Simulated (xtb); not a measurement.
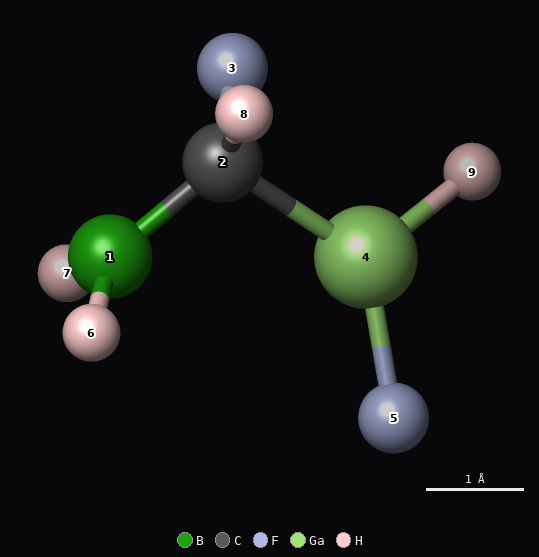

The starting structure (ball-and-stick view, seen at a tilt; atoms are numbered from 1 in the order of the input). Sticks mark near contacts.

Run report: CH$_{4}$BF$_{2}$Ga, geometry relaxation (part 1 of 3)

CH$_{4}$BF$_{2}$Ga, computed with GFN2-xTB (xtb 6.7.1).

**Input (start.xyz)**
```
9

B      1.30316     0.08173    -0.65056
C      0.45681    -0.34580     0.54532
F     -0.02710    -1.61927     0.54857
Ga    -1.33696     0.33840     0.08278
F     -1.75935     1.71507    -0.81250
H      1.86518     1.16498    -0.60771
H      1.16722    -0.43121    -1.61287
H      0.78066    -0.19414     1.55254
H     -2.52401    -0.44400     0.69976
```

Launch command:
```bash
xtb start.xyz -c 0 --ohess normal > out.txt
```

**Output**
```
* xtb version 6.7.1
   ID    Z sym.   atoms
    1    5 B      1
    2    6 C      2
    3    9 F      3, 5
    4   31 Ga     4
    5    1 H      6-9

           -------------------------------------------------
          |                Calculation Setup                |
           -------------------------------------------------

          program call               : xtb start.xyz -c 0 --ohess normal
          coordinate file            : start.xyz
          omp threads                :                     1

           -------------------------------------------------
          |                 G F N 2 - x T B                 |
           -------------------------------------------------

      * Hamiltonian:
        H0-scaling (s, p, d)           1.850000    2.230000    2.230000
        zeta-weighting                 0.500000
      * Dispersion:
        s8                             2.700000
        a1                             0.520000
        a2                             5.000000
        s9                             5.000000
      * Repulsion:
        kExp                           1.500000    1.000000
        rExp                           1.000000
      * Coulomb:
        alpha                          2.000000
        third order                    shell-resolved
        anisotropic                    true
        a3                             3.000000
        a5                             4.000000
        cn-shift                       1.200000
        cn-exp                         4.000000
        max-rad                        5.000000

          ...................................................
          :                      SETUP                      :
          :.................................................:
          :  # basis functions                  30          :
          :  # atomic orbitals                  29          :
          :  # shells                           15          :
          :  # electrons                        28          :
          :  max. iterations                   250          :
          :  Hamiltonian                  GFN2-xTB          :
          :  restarted?                      false          :
          :  GBSA solvation                  false          :
          :  PC potential                    false          :
          :  electronic temp.          300.0000000     K    :
          :  accuracy                    1.0000000          :
          :  -> integral cutoff          0.2500000E+02      :
          :  -> integral neglect         0.1000000E-07      :
          :  -> SCF convergence          0.1000000E-05 Eh   :
          :  -> wf. convergence          0.1000000E-03 e    :
          :  Broyden damping             0.4000000          :
          :  net charge                          0          :
          :  unpaired electrons                  0          :
          ...................................................

 iter      E             dE          RMSdq      gap      omega  full diag
   1    -16.0438561 -0.160439E+02  0.151E+01    3.96       0.0  T
   2    -16.1523228 -0.108467E+00  0.103E+01    3.15       1.0  T
   3    -16.1708094 -0.184866E-01  0.596E+00    3.93       1.0  T
   4    -16.1805849 -0.977550E-02  0.174E+00    3.57       1.0  T
   5    -16.1964260 -0.158411E-01  0.763E-01    3.93       1.0  T
   6    -16.1962652  0.160845E-03  0.780E-01    3.89       1.0  T
   7    -16.1970472 -0.782046E-03  0.202E-01    3.86       1.0  T
   8    -16.1970872 -0.399528E-04  0.516E-02    3.85       1.0  T
   9    -16.1970865  0.712288E-06  0.391E-02    3.84       1.0  T
  10    -16.1970903 -0.387213E-05  0.124E-02    3.84       2.7  T
  11    -16.1970908 -0.523343E-06  0.182E-03    3.84      18.3  T
  12    -16.1970909 -0.172598E-07  0.378E-04    3.84      88.1  T
  13    -16.1970909  0.127415E-09  0.298E-04    3.84     111.8  T

   *** convergence criteria satisfied after 13 iterations ***

         #    Occupation            Energy/Eh            Energy/eV
      -------------------------------------------------------------
         1        2.0000           -0.8453390             -23.0028
       ...           ...                  ...                  ...
         8        2.0000           -0.5049119             -13.7394
         9        2.0000           -0.5007750             -13.6268
        10        2.0000           -0.5000346             -13.6066
        11        2.0000           -0.4799184             -13.0592
        12        2.0000           -0.4538342             -12.3495
        13        2.0000           -0.4472093             -12.1692
        14        2.0000           -0.4185476             -11.3893 (HOMO)
        15                         -0.2773613              -7.5474 (LUMO)
        16                         -0.2411836              -6.5629
        17                         -0.1626707              -4.4265
        18                         -0.0391964              -1.0666
        19                         -0.0184724              -0.5027
       ...                                ...                  ...
        29                          1.3100018              35.6470
      -------------------------------------------------------------
                  HL-Gap            0.1411863 Eh            3.8419 eV
             Fermi-level           -0.3479544 Eh           -9.4683 eV

 SCC (total)                   0 d,  0 h,  0 min,  0.006 sec
 SCC setup                      ...        0 min,  0.000 sec (  1.511%)
 Dispersion                     ...        0 min,  0.000 sec (  0.641%)
 classical contributions        ...        0 min,  0.000 sec (  0.239%)
 integral evaluation            ...        0 min,  0.001 sec ( 14.699%)
 iterations                     ...        0 min,  0.003 sec ( 53.356%)
 molecular gradient             ...        0 min,  0.002 sec ( 28.035%)
 printout                       ...        0 min,  0.000 sec (  1.393%)

         :::::::::::::::::::::::::::::::::::::::::::::::::::::
         ::                     SUMMARY                     ::
         :::::::::::::::::::::::::::::::::::::::::::::::::::::
         :: total energy             -16.106272337341 Eh    ::
         :: gradient norm              0.096610219603 Eh/a0 ::
         :: HOMO-LUMO gap              3.841874925653 eV    ::
         ::.................................................::
         :: SCC energy               -16.197087612227 Eh    ::
         :: -> isotropic ES            0.058127128842 Eh    ::
         :: -> anisotropic ES          0.004028464002 Eh    ::
         :: -> anisotropic XC         -0.003679478604 Eh    ::
         :: -> dispersion             -0.004368564368 Eh    ::
         :: repulsion energy           0.090815274886 Eh    ::
         :: add. restraining           0.000000000000 Eh    ::
         :: total charge              -0.000000000000 e     ::
         :::::::::::::::::::::::::::::::::::::::::::::::::::::

      -----------------------------------------------------------
     |                   =====================                   |
     |                        A N C O P T                        |
     |                   =====================                   |
     |               Approximate Normal Coordinate               |
     |                Rational Function Optimizer                |
      -----------------------------------------------------------
      -----------------------------------------------------------
     |                   =====================                   |
     |                        A N C O P T                        |
     |                   =====================                   |
     |               Approximate Normal Coordinate               |
     |                Rational Function Optimizer                |
      -----------------------------------------------------------

          ...................................................
          :                      SETUP                      :
          :.................................................:
          :   optimization level            normal          :
          :   max. optcycles                   200          :
          :   ANC micro-cycles                  20          :
          :   degrees of freedom                21          :
          :.................................................:
          :   RF solver                   davidson          :
          :   write xtbopt.log                true          :
          :   linear?                        false          :
          :   energy convergence         0.5000000E-05 Eh   :
          :   grad. convergence          0.1000000E-02 Eh/α :
          :   maxmium RF displ.          1.0000000          :
          :   Hlow (freq-cutoff)         0.1000000E-01      :
          :   Hmax (freq-cutoff)         5.0000000          :
          :   S6 in model hess.         20.0000000          :
          ...................................................

generating ANC from exact Hessian ...
Using Lindh-Hessian (1995)
 Shifting diagonal of input Hessian by    8.4547549529809946E-003
 Lowest  eigenvalues of input Hessian
    0.000000    0.000000    0.000000    0.000000    0.000000    0.000000
    0.010000    0.012721    0.013325    0.023222    0.025382    0.040414
    0.041387    0.052723    0.065610    0.071712    0.112210    0.121878
 Highest eigenvalues
    0.515310    0.776141    0.960325    1.230459    1.280169    1.490391

........................................................................
.............................. CYCLE    1 ..............................
........................................................................

 iter      E             dE          RMSdq      gap      omega  full diag
   1    -16.1970909 -0.161971E+02  0.207E-05    3.84       0.0  T
   2    -16.1970909 -0.110134E-12  0.863E-06    3.84    3861.9  T
   3    -16.1970909  0.000000E+00  0.581E-06    3.84    5734.2  T
     SCC iter.                  ...        0 min,  0.001 sec
     gradient                   ...        0 min,  0.002 sec
 * total energy  :   -16.1062723 Eh     change       -0.2343654E-09 Eh
   gradient norm :     0.0966091 Eh/α   predicted     0.0000000E+00 (-100.00%)
   displ. norm   :     0.3206961 α      lambda       -0.1569416E-01
   maximum displ.:     0.1851305 α      in ANC's #5, #14, #1, ...

........................................................................
.............................. CYCLE    2 ..............................
........................................................................

 iter      E             dE          RMSdq      gap      omega  full diag
   1    -16.1933583 -0.161934E+02  0.110E+00    3.76       0.0  T
   2    -16.1934871 -0.128773E-03  0.637E-01    3.78       1.0  T
   3    -16.1934223  0.647479E-04  0.325E-01    3.75       1.0  T
   4    -16.1935282 -0.105824E-03  0.802E-02    3.76       1.0  T
   5    -16.1935316 -0.340433E-05  0.272E-02    3.76       1.2  T
   6    -16.1935314  0.108151E-06  0.961E-03    3.76       3.5  T
   7    -16.1935319 -0.492573E-06  0.374E-03    3.76       8.9  T
   8    -16.1935320 -0.163818E-07  0.152E-03    3.76      22.0  T
   9    -16.1935320 -0.666329E-09  0.455E-04    3.76      73.3  T
  10    -16.1935320 -0.183089E-09  0.570E-05    3.76     585.2  T
     SCC iter.                  ...        0 min,  0.003 sec
     gradient                   ...        0 min,  0.002 sec
 * total energy  :   -16.1160059 Eh     change       -0.9733608E-02 Eh
   gradient norm :     0.0333599 Eh/α   predicted    -0.8654123E-02 ( -11.09%)
   displ. norm   :     0.2599711 α      lambda       -0.3770203E-02
   maximum displ.:     0.1322656 α      in ANC's #5, #2, #4, ...

........................................................................
.............................. CYCLE    3 ..............................
........................................................................

 iter      E             dE          RMSdq      gap      omega  full diag
   1    -16.1927297 -0.161927E+02  0.978E-01    3.56       0.0  T
   2    -16.1928211 -0.914052E-04  0.572E-01    3.57       1.0  T
   3    -16.1927887  0.323388E-04  0.168E-01    3.54       1.0  T
   4    -16.1928254 -0.366512E-04  0.908E-02    3.56       1.0  T
   5    -16.1928334 -0.798241E-05  0.386E-02    3.56       1.0  T
   6    -16.1928340 -0.590598E-06  0.870E-03    3.56       3.8  T
   7    -16.1928341 -0.113847E-06  0.637E-03    3.56       5.2  T
   8    -16.1928341 -0.476240E-07  0.238E-03    3.56      14.0  T
   9    -16.1928341 -0.346424E-08  0.538E-04    3.56      62.0  T
  10    -16.1928341 -0.836700E-10  0.688E-05    3.56     484.7  T
     SCC iter.                  ...        0 min,  0.002 sec
     gradient                   ...        0 min,  0.002 sec
 * total energy  :   -16.1175527 Eh     change       -0.1546802E-02 Eh
   gradient norm :     0.0134740 Eh/α   predicted    -0.2012506E-02 (  30.11%)
   displ. norm   :     0.0978243 α      lambda       -0.5261615E-03
   maximum displ.:     0.0546108 α      in ANC's #1, #8, #2, ...

........................................................................
.............................. CYCLE    4 ..............................
........................................................................

 iter      E             dE          RMSdq      gap      omega  full diag
   1    -16.1926167 -0.161926E+02  0.403E-01    3.57       0.0  T
   2    -16.1926224 -0.572864E-05  0.263E-01    3.57       1.0  T
   3    -16.1926034  0.190148E-04  0.101E-01    3.58       1.0  T
   4    -16.1926250 -0.216027E-04  0.173E-02    3.57       1.9  T
   5    -16.1926252 -0.162760E-06  0.566E-03    3.57       5.9  T
   6    -16.1926251  0.163203E-07  0.280E-03    3.57      11.9  T
   7    -16.1926252 -0.340560E-07  0.101E-03    3.57      32.9  T
   8    -16.1926252 -0.608495E-09  0.589E-04    3.57      56.6  T
   9    -16.1926252 -0.786713E-10  0.292E-04    3.57     114.1  T
     SCC iter.                  ...        0 min,  0.002 sec
     gradient                   ...        0 min,  0.002 sec
 * total energy  :   -16.1178663 Eh     change       -0.3135700E-03 Eh
   gradient norm :     0.0078378 Eh/α   predicted    -0.2656003E-03 ( -15.30%)
   displ. norm   :     0.0597671 α      lambda       -0.1257442E-03
   maximum displ.:     0.0489136 α      in ANC's #3, #2, #1, ...

........................................................................
.............................. CYCLE    5 ..............................
........................................................................
```

Timing: the xtb run behind this (9 atoms in its input) needed 0.31 s on one thread of Intel Xeon at 2.7 GHz. The host was shared with other jobs, which can slow a run.
